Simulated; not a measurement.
## Run report: TiMnB4, geometry relaxation (part 1 of 2)

The run: geometry relaxation of TiMnB4 (P6/mmm, 6 atoms in the cell). Method and program: DFT PBE, scalar-relativistic, plane waves, PAW, spin-polarised.

The structure was made by a generator, so it may or may not be a known phase. Figures and captions count atoms from 1; the log counts them from 0 in places.

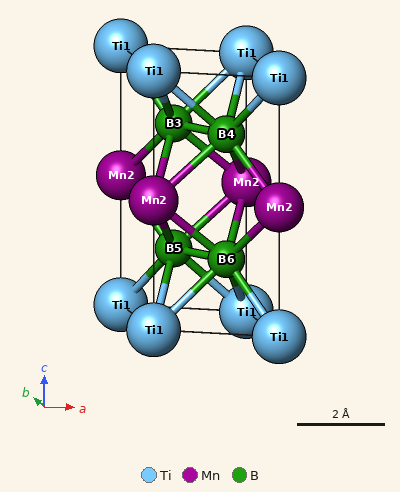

**Figure 1.** The starting structure (ball-and-stick view of the cell of the calculation, seen slightly off an axis; atoms are numbered from 1 in the order of the input). An atom can appear more than once, as a periodic image. Near neighbours in the periodic cell (some may lie outside the picture): Ti has 12 B at 2.36 Å; Mn has 12 B at 2.29 Å; B has 3 B at 1.75 Å, 3 Mn at 2.29 Å and 3 Ti at 2.36 Å.

Input
```yaml
crystal:
  lattice:
    - [3.024648801, 0.0, 0.0]
    - [-1.5123244005, 2.6194226992, 0.0]
    - [0.0, 0.0, 6.1339488]
  atoms:
    - { symbol: Ti, position: [0.0, 0.0, 0.0] }
    - { symbol: Mn, position: [0.0, 0.0, 0.5], spin: 2.51 }
    - { symbol: B, position: [0.3333333333, 0.6666666667, 0.741545] }
    - { symbol: B, position: [0.6666666667, 0.3333333333, 0.741545] }
    - { symbol: B, position: [0.3333333333, 0.6666666667, 0.258455] }
    - { symbol: B, position: [0.6666666667, 0.3333333333, 0.258455] }
basis:
  ecutwfc: 420
kpoints:
  mp_grid: { grid: [12, 12, 6] }
hamiltonian:
  xc: pbe
scf:
  occupations: { method: gaussian, width: 0.2 }
output:
  forces: true
  stress: true
  eigenvalues: true
  populations: true
magnetization:
  spin_polarized: true
relax:
  adjacent_minimum: "off"
  f_tol: 0.001
  max_steps: 60
  cell: { stress_tol: 0.01 }
```

Run on 4 threads of AMD EPYC (Zen 5), 32 GiB of memory available, shared host.

Command:
```bash
dft run input.yaml --threads 4 --pin off --max-ram 8192MiB --backend cpu --events-out ev --progress --plain --runs-dir out
```

The program's output
```
Engine: dft, x86_64-unknown-linux-gnu
Pseudopotentials: kind: paw
Pseudopotential: Ti, paw, valence charge 12, recommended cutoff 420 eV (normal), Ti.paw
Pseudopotential: Mn, paw, valence charge 15, recommended cutoff 420 eV (normal), Mn.paw
Pseudopotential: B, paw, valence charge 3, recommended cutoff 420 eV (normal), B.paw
Functional definition: PBE
  parameter kappa = 0.804
  parameter beta = 0.06672455060314922
  exchange = pbe_x(kappa = kappa, mu = beta*pi^2/3)
  correlation = pbe_c(beta = beta)
Crystal: 6 atoms, lattice volume = 48.598 Å³
Basis set: ecut = 420 eV, 933 PW (Γ), exchange–correlation on 48×48×90 points (8 copies of the dense FFT grid, shifted against one another)
Bands: 27, of which v1, the nominal top of the filled ones, is band 20 counted from 1 (19 counted from 0)
Symmetry: 24 space group operations
Space group: P6/mmm (ITA 191), of the structure as read, at distance tolerance 3.6e-5 Å
Magnetic group: BNS 191.233 (UNI 1463), of the structure as read, at distance tolerance 3.6e-5 Å
k-points: 76 of 864
Non-local potential: Ti, projectors of the file, l = 0: 3, l = 1: 2, l = 2: 3, l = 3: 1
Non-local potential: Mn, projectors of the file, l = 0: 3, l = 1: 2, l = 2: 3, l = 3: 1
Non-local potential: B, projectors of the file, l = 0: 2, l = 1: 2, l = 2: 1
PAW form: soft (Blöchl's): semilocal exchange-correlation on the pseudo side does not see the compensation charge
PAW one-centre angular grid: Ti, 590 points (default); XC on 64 Gauss nodes
PAW one-centre angular grid: Mn, 590 points (default); XC on 64 Gauss nodes
PAW one-centre angular grid: B, 110 points (default); XC on 64 Gauss nodes
Initial density: superposition of atomic densities (chi_scale 0.1, normalization cell)
Starting moments: Σ|m| = 2.51 μB on 1 of 6 sites
Initial wavefunctions: pseudopotential atomic-orbital guess
Functional: x = pbe(κ = 0.804, μ = 0.2195149727645171), c = pbe(β = 0.06672455060314922)
SCF iter   1: F=—  HF=-7030.226021 eV  |F-HF|=—  |Δ(HF+E_count)|=         —  Δρ=7.90e-2 (↑7.90e-2 ↓7.14e-2)  dr2=1.54e1  dr2_m=4.84e-2  M=2.270 μB ∫|m|=2.513 μB  β_m=0.30  ethr=3.10e-3  ⟨swp⟩=5.2  Hψ=15525  notcnv=0
Mixer restart at iter 1: flushing history
preconditioner: auto → Kerker (q_TF=auto, 2.630 Å⁻¹)  [metal: Δε(μ)=0.007 eV  Ē_g=9.030 eV  σ=0.200 eV  W_gap=0.02  n_scr=22 (ndim 8)  ℏωp=25.5 eV  f_vac=0.000  D(μ)=2.01/eV (n_scr^D=22)]
spin=Collinear: Kerker preconditioning applied to the charge; magnetization (m = ρ↑ − ρ↓) channel mixes plain (no charge-response kernel on spin).
SCF iter   2: F=—  HF=-7026.410976 eV  |F-HF|=—  |Δ(HF+E_count)|=    3.82e0  Δρ=3.76e-2 (↑3.51e-2 ↓3.76e-2)  dr2=3.74e0  dr2_m=9.51e-2  M=2.418 μB ∫|m|=2.683 μB  β_m=0.40  ethr=3.10e-3  ⟨swp⟩=2.8  Hψ=9359  notcnv=0  defer=181
SCF iter   3: F=—  HF=-7025.657788 eV  |F-HF|=—  |Δ(HF+E_count)|=   7.53e-1  Δρ=2.33e-2 (↑2.33e-2 ↓1.25e-2)  dr2=4.93e-1  dr2_m=4.74e-2  M=2.458 μB ∫|m|=2.767 μB  β_m=0.57  ethr=3.10e-3  ⟨swp⟩=2.3  Hψ=7549  notcnv=0  defer=184
SCF iter   4: F=—  HF=-7026.105490 eV  |F-HF|=—  |Δ(HF+E_count)|=   4.48e-1  Δρ=1.29e-2 (↑1.29e-2 ↓8.99e-3)  dr2=2.36e-1  dr2_m=2.33e-3  M=2.454 μB ∫|m|=2.787 μB  β_m=0.60  ethr=1.26e-3  ⟨swp⟩=2.2  Hψ=7314  notcnv=0  defer=185
SCF iter   5: F=—  HF=-7026.240459 eV  |F-HF|=—  |Δ(HF+E_count)|=         —  Δρ=7.13e-3 (↑3.69e-3 ↓7.13e-3)  dr2=7.24e-2  dr2_m=2.25e-3  M=2.406 μB ∫|m|=2.741 μB  β_m=0.60  ethr=6.04e-4  ⟨swp⟩=2.1  Hψ=5837  notcnv=0  defer=185
Mixer restart at iter 5: flushing history
SCF iter   6: F=—  HF=-7026.272880 eV  |F-HF|=—  |Δ(HF+E_count)|=   3.24e-2  Δρ=4.23e-3 (↑3.68e-3 ↓4.23e-3)  dr2=1.21e-2  dr2_m=5.14e-3  M=2.373 μB ∫|m|=2.705 μB  β_m=0.80  ethr=1.86e-4  ⟨swp⟩=2.0  Hψ=6323  notcnv=0  defer=186
SCF iter   7: F=—  HF=-7026.273065 eV  |F-HF|=—  |Δ(HF+E_count)|=   1.85e-4  Δρ=2.26e-3 (↑1.93e-3 ↓2.26e-3)  dr2=1.68e-2  dr2_m=1.81e-5  M=2.371 μB ∫|m|=2.701 μB  β_m=0.76  ethr=3.09e-5  ⟨swp⟩=2.0  Hψ=7497  notcnv=0  defer=183
SCF iter   8: F=—  HF=-7026.269644 eV  |F-HF|=—  |Δ(HF+E_count)|=   3.42e-3  Δρ=2.29e-3 (↑2.29e-3 ↓1.67e-3)  dr2=6.86e-3  dr2_m=5.37e-5  M=2.351 μB ∫|m|=2.678 μB  β_m=0.88  ethr=3.09e-5  ⟨swp⟩=2.3  Hψ=7268  notcnv=0  defer=185
SCF iter   9: F=—  HF=-7026.271202 eV  |F-HF|=—  |Δ(HF+E_count)|=   1.56e-3  Δρ=9.24e-4 (↑9.24e-4 ↓5.98e-4)  dr2=8.62e-4  dr2_m=1.25e-5  M=2.359 μB ∫|m|=2.687 μB  β_m=0.83  ethr=1.76e-5  ⟨swp⟩=1.8  Hψ=4891  notcnv=0  defer=184
SCF iter  10: F=—  HF=-7026.271506 eV  |F-HF|=—  |Δ(HF+E_count)|=   3.03e-4  Δρ=6.74e-5 (↑6.74e-5 ↓6.01e-5)  dr2=9.32e-6  dr2_m=1.52e-7  M=2.363 μB ∫|m|=2.692 μB  β_m=0.80  ethr=2.21e-6  ⟨swp⟩=2.4  Hψ=6738  notcnv=0  defer=183
SCF iter  11: F=—  HF=-7026.271512 eV  |F-HF|=—  |Δ(HF+E_count)|=   5.79e-6  Δρ=1.48e-5 (↑1.42e-5 ↓1.48e-5)  dr2=6.37e-7  dr2_m=1.50e-8  M=2.364 μB ∫|m|=2.692 μB  β_m=0.90  ethr=2.39e-8  ⟨swp⟩=2.5  Hψ=6490  notcnv=0  defer=183
SCF iter  12: F=—  HF=-7026.271512 eV  |F-HF|=—  |Δ(HF+E_count)|=   5.66e-7  Δρ=4.76e-6 (↑2.57e-6 ↓4.76e-6)  dr2=2.19e-8  dr2_m=1.52e-9  M=2.364 μB ∫|m|=2.692 μB  β_m=0.93  ethr=1.63e-9  ⟨swp⟩=2.4  Hψ=6217  notcnv=0  defer=183
SCF iter  13: F=-7026.271512 eV  HF=-7026.271512 eV  |F-HF|=1.38e-8  |Δ(HF+E_count)|=   2.69e-8  Δρ=2.35e-6 (↑2.35e-6 ↓2.27e-6)  dr2=1.51e-8  dr2_m=1.93e-11  M=2.364 μB ∫|m|=2.693 μB  ethr=5.61e-11  ⟨swp⟩=7.9  Hψ=15584  notcnv=0
SCF 1 converged in 13 iterations: F = -7026.271512 eV  dr2 = 1.51e-8
  greatest PAW one-centre occupation: 1.001 electrons in one spin orbital (limit 2), on the Mn atom at site 1 (counted from 0), in its partial waves of l = 1
relax step   1: F+E_penalty+E_count = -7026.27151218 eV  Δ(F+E_penalty+E_count) = +0.000e0 eV  max|allowed force component| = 7.178e-3 eV/Å  Δτ_max = 0.0000 Å  P = -0.060 GPa  Ω = 48.598 Å³  (13 SCF iters, dr2 threshold 1.00e-7 eV, accepted)
Crystal: 6 atoms, lattice volume = 48.590 Å³
Initial density: handed on by an earlier stage of this run
Starting moments: Σ|m| = 2.51 μB on 1 of 6 sites; this step starts from the density that it was given
Initial wavefunctions: those handed on with the density
iter 1 solved again at ethr=2.03e-8 eV; its pass at ethr=3.10e-3 eV (dr2=7.91e-6 eV) is discarded
SCF iter   1: F=—  HF=-7026.271543 eV  |F-HF|=—  |Δ(HF+E_count)|=         —  Δρ=1.68e-4 (↑1.68e-4 ↓6.40e-5)  dr2=7.82e-6  dr2_m=5.28e-6  M=2.362 μB ∫|m|=2.690 μB  β_m=0.65  ethr=2.03e-8  ⟨swp⟩=2.0  Hψ=17738  notcnv=0
preconditioner: auto → none  [metal: Δε(μ)=0.022 eV  Ē_g=7.949 eV  σ=0.200 eV  W_gap=0.06  n_scr=4 (ndim 8)  ℏωp=25.5 eV  f_vac=0.000  D(μ)=1.75/eV (n_scr^D=10)]
SCF iter   2: F=—  HF=-7026.271541 eV  |F-HF|=—  |Δ(HF+E_count)|=   2.11e-6  Δρ=8.27e-5 (↑8.27e-5 ↓8.05e-5)  dr2=1.29e-5  dr2_m=2.45e-8  M=2.362 μB ∫|m|=2.691 μB  β_m=0.36  ethr=2.01e-8  ⟨swp⟩=2.0  Hψ=7133  notcnv=0
SCF iter   3: F=—  HF=-7026.271540 eV  |F-HF|=—  |Δ(HF+E_count)|=   1.06e-6  Δρ=4.91e-5 (↑4.34e-5 ↓4.91e-5)  dr2=2.39e-6  dr2_m=7.34e-7  M=2.362 μB ∫|m|=2.691 μB  β_m=0.38  ethr=2.01e-8  ⟨swp⟩=2.0  Hψ=6808  notcnv=0
SCF iter   4: F=—  HF=-7026.271541 eV  |F-HF|=—  |Δ(HF+E_count)|=   1.26e-6  Δρ=5.68e-5 (↑5.68e-5 ↓3.72e-5)  dr2=1.74e-6  dr2_m=8.58e-7  M=2.362 μB ∫|m|=2.690 μB  β_m=0.34  ethr=6.13e-9  ⟨swp⟩=2.0  Hψ=5356  notcnv=0
SCF iter   5: F=—  HF=-7026.271542 eV  |F-HF|=—  |Δ(HF+E_count)|=   2.30e-7  Δρ=1.96e-5 (↑1.69e-5 ↓1.96e-5)  dr2=5.42e-8  dr2_m=1.39e-7  M=2.361 μB ∫|m|=2.690 μB  β_m=0.45  ethr=4.45e-9  ⟨swp⟩=1.1  Hψ=4123  notcnv=0
SCF iter   6: F=—  HF=-7026.271542 eV  |F-HF|=—  |Δ(HF+E_count)|=   3.83e-7  Δρ=5.87e-6 (↑4.99e-6 ↓5.87e-6)  dr2=2.30e-8  dr2_m=6.45e-9  M=2.361 μB ∫|m|=2.690 μB  β_m=0.52  ethr=1.39e-10  ⟨swp⟩=2.2  Hψ=6419  notcnv=0
SCF iter   7: F=-7026.271542 eV  HF=-7026.271542 eV  |F-HF|=7.80e-9  |Δ(HF+E_count)|=   5.65e-9  Δρ=2.63e-6 (↑2.63e-6 ↓1.14e-6)  dr2=8.26e-9  dr2_m=4.93e-10  M=2.361 μB ∫|m|=2.690 μB  ethr=5.89e-11  ⟨swp⟩=2.0  Hψ=12830  notcnv=0
SCF 2 converged in 7 iterations: F = -7026.271542 eV  dr2 = 8.26e-9
relax step   2: F+E_penalty+E_count = -7026.27154202 eV  Δ(F+E_penalty+E_count) = -2.985e-5 eV  max|allowed force component| = 3.831e-3 eV/Å  Δτ_max = 0.0004 Å  P = -0.042 GPa  Ω = 48.590 Å³  energy of the carried Pulay correction = +1.276e-5 eV  (7 SCF iters, dr2 threshold 4.75e-8 eV, accepted)
Crystal: 6 atoms, lattice volume = 48.578 Å³
iter 1 solved again at ethr=3.31e-8 eV; its pass at ethr=3.10e-3 eV (dr2=1.29e-5 eV) is discarded
SCF iter   1: F=—  HF=-7026.271569 eV  |F-HF|=—  |Δ(HF+E_count)|=         —  Δρ=1.79e-4 (↑1.79e-4 ↓6.37e-5)  dr2=1.26e-5  dr2_m=5.46e-6  M=2.359 μB ∫|m|=2.688 μB  β_m=0.65  ethr=3.31e-8  ⟨swp⟩=1.5  Hψ=15710  notcnv=0
preconditioner: auto → none  [metal: Δε(μ)=0.023 eV  Ē_g=7.950 eV  σ=0.200 eV  W_gap=0.07  n_scr=4 (ndim 8)  ℏωp=25.6 eV  f_vac=0.000  D(μ)=1.75/eV (n_scr^D=10)]
SCF iter   2: F=—  HF=-7026.271568 eV  |F-HF|=—  |Δ(HF+E_count)|=   6.43e-7  Δρ=1.13e-4 (↑1.13e-4 ↓1.13e-4)  dr2=3.96e-5  dr2_m=4.06e-8  M=2.360 μB ∫|m|=2.688 μB  β_m=0.33  ethr=3.24e-8  ⟨swp⟩=2.0  Hψ=7143  notcnv=0
SCF iter   3: F=—  HF=-7026.271562 eV  |F-HF|=—  |Δ(HF+E_count)|=   5.81e-6  Δρ=5.84e-5 (↑4.26e-5 ↓5.84e-5)  dr2=6.10e-6  dr2_m=6.45e-7  M=2.359 μB ∫|m|=2.688 μB  β_m=0.29  ethr=3.24e-8  ⟨swp⟩=2.4  Hψ=6638  notcnv=0
SCF iter   4: F=—  HF=-7026.271563 eV  |F-HF|=—  |Δ(HF+E_count)|=   6.41e-7  Δρ=4.40e-5 (↑4.21e-5 ↓4.40e-5)  dr2=5.67e-8  dr2_m=8.04e-7  M=2.359 μB ∫|m|=2.687 μB  β_m=0.42  ethr=1.56e-8  ⟨swp⟩=1.8  Hψ=4511  notcnv=0
SCF iter   5: F=—  HF=-7026.271565 eV  |F-HF|=—  |Δ(HF+E_count)|=   1.51e-6  Δρ=1.95e-5 (↑1.59e-5 ↓1.95e-5)  dr2=7.31e-8  dr2_m=1.31e-7  M=2.359 μB ∫|m|=2.687 μB  β_m=0.52  ethr=1.45e-10  ⟨swp⟩=2.4  Hψ=7304  notcnv=0
SCF iter   6: F=—  HF=-7026.271565 eV  |F-HF|=—  |Δ(HF+E_count)|=   3.98e-7  Δρ=5.53e-6 (↑4.15e-6 ↓5.53e-6)  dr2=3.05e-8  dr2_m=2.92e-9  M=2.359 μB ∫|m|=2.687 μB  β_m=0.54  ethr=1.45e-10  ⟨swp⟩=2.4  Hψ=6748  notcnv=0
SCF iter   7: F=—  HF=-7026.271565 eV  |F-HF|=—  |Δ(HF+E_count)|=   9.07e-9  Δρ=1.56e-6 (↑1.56e-6 ↓1.35e-6)  dr2=3.20e-10  dr2_m=7.25e-10  M=2.359 μB ∫|m|=2.687 μB  β_m=0.62  ethr=7.81e-11  ⟨swp⟩=2.0  Hψ=5718  notcnv=0
SCF iter   8: F=—  HF=-7026.271565 eV  |F-HF|=—  |Δ(HF+E_count)|=   1.33e-9  Δρ=7.60e-7 (↑7.60e-7 ↓6.54e-7)  dr2=1.35e-9  dr2_m=3.03e-11  M=2.359 μB ∫|m|=2.687 μB  β_m=0.75  ethr=1.00e-12  ⟨swp⟩=2.1  Hψ=6717  notcnv=0
SCF iter   9: F=-7026.271565 eV  HF=-7026.271565 eV  |F-HF|=7.84e-10  |Δ(HF+E_count)|=   2.37e-9  Δρ=5.57e-7 (↑4.43e-7 ↓5.57e-7)  dr2=8.26e-10  dr2_m=2.48e-12  M=2.359 μB ∫|m|=2.687 μB  ethr=1.00e-12  ⟨swp⟩=1.3  Hψ=12004  notcnv=0
SCF 3 converged in 9 iterations: F = -7026.271565 eV  dr2 = 8.26e-10
relax step   3: F+E_penalty+E_count = -7026.27156496 eV  Δ(F+E_penalty+E_count) = -2.294e-5 eV  max|allowed force component| = 1.563e-4 eV/Å  Δτ_max = 0.0005 Å  P = -0.002 GPa  Ω = 48.578 Å³  energy of the carried Pulay correction = +2.986e-5 eV  (9 SCF iters, dr2 threshold 1.01e-8 eV, accepted)
Initial wavefunctions: pseudopotential atomic-orbital guess (no wavefunctions were taken with the density)
iter 1 solved again at ethr=1.82e-8 eV; its pass at ethr=3.10e-3 eV (dr2=7.10e-6 eV) is discarded
SCF iter   1: F=—  HF=-7026.271532 eV  |F-HF|=—  |Δ(HF+E_count)|=         —  Δρ=1.05e-6 (↑9.58e-7 ↓1.05e-6)  dr2=2.95e-10  dr2_m=1.84e-11  M=2.359 μB ∫|m|=2.687 μB  β_m=0.65  ethr=1.82e-8  ⟨swp⟩=3.3  Hψ=27828  notcnv=0
eigensolver tolerance schedule: the retry pair's looser diagonalisation over-reported the residual by 24058.18 of it (diagonalisation noise at 0.16 of the residual, at the tolerance the schedule requests for it); recorded, not acted on — ethr = c·dr2/N_el stays at c = 1.0e-1
preconditioner: auto → none  [metal: Δε(μ)=0.022 eV  Ē_g=7.949 eV  σ=0.200 eV  W_gap=0.06  n_scr=4 (ndim 8)  ℏωp=25.6 eV  f_vac=0.000  D(μ)=1.75/eV (n_scr^D=10)]
SCF iter   2: F=—  HF=-7026.271532 eV  |F-HF|=—  |Δ(HF+E_count)|=   9.04e-7  Δρ=7.71e-7 (↑7.71e-7 ↓6.27e-7)  dr2=1.10e-9  dr2_m=1.67e-11  M=2.359 μB ∫|m|=2.687 μB  β_m=0.30  ethr=1.00e-12  ⟨swp⟩=3.0  Hψ=8586  notcnv=0
SCF iter   3: F=—  HF=-7026.271532 eV  |F-HF|=—  |Δ(HF+E_count)|=  3.15e-10  Δρ=5.57e-7 (↑5.57e-7 ↓5.25e-7)  dr2=1.87e-10  dr2_m=1.22e-11  M=2.359 μB ∫|m|=2.687 μB  β_m=0.33  ethr=1.00e-12  ⟨swp⟩=2.6  Hψ=6795  notcnv=0
SCF iter   4: F=—  HF=-7026.271532 eV  |F-HF|=—  |Δ(HF+E_count)|=  2.58e-10  Δρ=2.64e-7 (↑2.64e-7 ↓2.38e-7)  dr2=3.83e-11  dr2_m=3.07e-12  M=2.359 μB ∫|m|=2.687 μB  β_m=0.29  ethr=1.00e-12  ⟨swp⟩=2.1  Hψ=4964  notcnv=0
SCF iter   5: F=—  HF=-7026.271532 eV  |F-HF|=—  |Δ(HF+E_count)|=  5.64e-11  Δρ=9.82e-8 (↑9.82e-8 ↓4.92e-8)  dr2=4.81e-12  dr2_m=9.99e-13  M=2.359 μB ∫|m|=2.687 μB  β_m=0.46  ethr=1.00e-12  ⟨swp⟩=1.0  Hψ=4104  notcnv=0
SCF iter   6: F=—  HF=-7026.271532 eV  |F-HF|=—  |Δ(HF+E_count)|=  9.09e-13  Δρ=3.21e-8 (↑1.95e-8 ↓3.21e-8)  dr2=9.80e-13  dr2_m=5.77e-14  M=2.359 μB ∫|m|=2.687 μB  β_m=0.62  ethr=1.00e-12  ⟨swp⟩=1.0  Hψ=4104  notcnv=0
SCF iter   7: F=—  HF=-7026.271532 eV  |F-HF|=—  |Δ(HF+E_count)|=  9.09e-13  Δρ=1.54e-8 (↑7.86e-9 ↓1.54e-8)  dr2=1.95e-13  dr2_m=1.57e-14  M=2.359 μB ∫|m|=2.687 μB  β_m=0.70  ethr=1.00e-12  ⟨swp⟩=1.0  Hψ=4104  notcnv=0
SCF iter   8: F=-7026.271532 eV  HF=-7026.271532 eV  |F-HF|=1.82e-12  |Δ(HF+E_count)|=  1.82e-12  Δρ=1.15e-8 (↑1.15e-8 ↓2.42e-9)  dr2=7.15e-14  dr2_m=1.10e-14  M=2.359 μB ∫|m|=2.687 μB  ethr=1.00e-12  ⟨swp⟩=3.1  Hψ=14190  notcnv=0
SCF 4 converged in 8 iterations: F = -7026.271532 eV  dr2 = 7.15e-14
relax step   4: F+E_penalty+E_count = -7026.27153157 eV  Δ(F+E_penalty+E_count) = +3.340e-5 eV  max|allowed force component| = 1.488e-4 eV/Å  Δτ_max = 0.0000 Å  P = -0.003 GPa  Ω = 48.578 Å³  stress off target by 2.07e-2 GPa  SCF on the basis re-selected at this cell (its energy is not comparable with the rows above)  (8 SCF iters)
basis re-selected at this cell: Δ(F+E_penalty+E_count) = +3.340e-5 eV, ΔP = -0.001 GPa vs the last step (what re-selecting the basis moved, of the pressure what is left beyond the Pulay correction that the steps carried, after the strain that the cell walked since its last selection, with what the two solves' SCF thresholds leave and, on support functions, any second-order correction that the steps lacked; it is no measure of the basis error at this ecutwfc). This SCF's stress stands 2.07e-2 GPa from its target on what of the cell is left free (relax.cell.stress_tol is 1.00e-2 GPa) and its largest allowed force component is 1.49e-4 eV/Å (relax.f_tol is 1.00e-3 eV/Å): not within both, so this SCF does not close the relaxation
Crystal: 6 atoms, lattice volume = 48.576 Å³
iter 1 solved again at ethr=5.75e-10 eV; its pass at ethr=3.10e-3 eV (dr2=2.24e-7 eV) is discarded
```

Timing: the PBE cell relaxation behind this (6 atoms in its input) needed 7.4 s of wall time on 4 threads of AMD EPYC 9R45 (Zen 5). The machine was shared, and the program was a development build.
